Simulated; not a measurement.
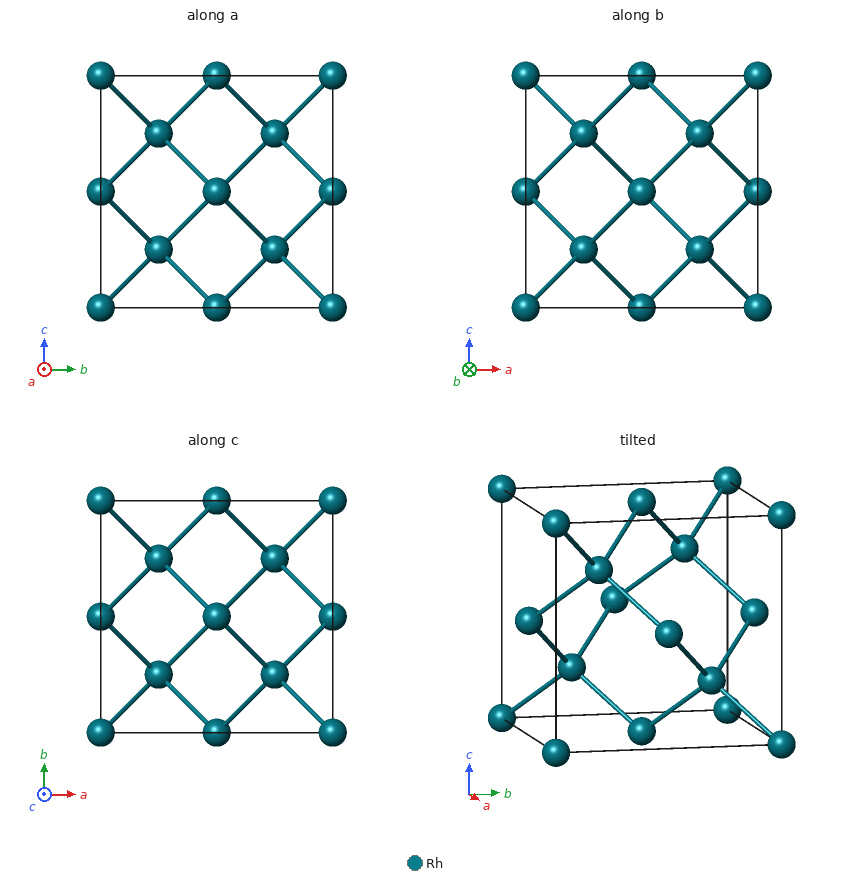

The crystal in a ball-and-stick representation, seen along the a axis, along the b axis, along the c axis and slightly off an axis. The parallelepiped is the conventional unit cell.

Lattice parameters: a = 5.420 Å, b = 5.420 Å, c = 5.420 Å, α = 90.00°, β = 90.00°, γ = 90.00°. Put a along x and b in the xy plane.

Q: Set out the cell and atoms as a POSCAR file.

A:
```
Rh
1.0
     5.420    0.000    0.000
     0.000    5.420    0.000
     0.000    0.000    5.420
Rh
8
Direct
  0.0000 0.0000 0.0000
  0.2500 0.7500 0.7500
  0.0000 0.5000 0.5000
  0.2500 0.2500 0.2500
  0.5000 0.0000 0.5000
  0.7500 0.7500 0.2500
  0.5000 0.5000 0.0000
  0.7500 0.2500 0.7500
```

The structure comes from a structure type filled with this element by a generator (whether the element takes this form wasn't checked). The cell was then strained or its atoms displaced on purpose. It was run through an electronic-structure code as a DFT input.

At this level of theory the cell isn't at rest (compressed, at 8 GPa), so its distances can differ from those at equilibrium, the more so the softer the solid.

The run behind this (2 atoms in its input) needed 8.9 s of wall time on one thread (processor not recorded). The program was a development build.
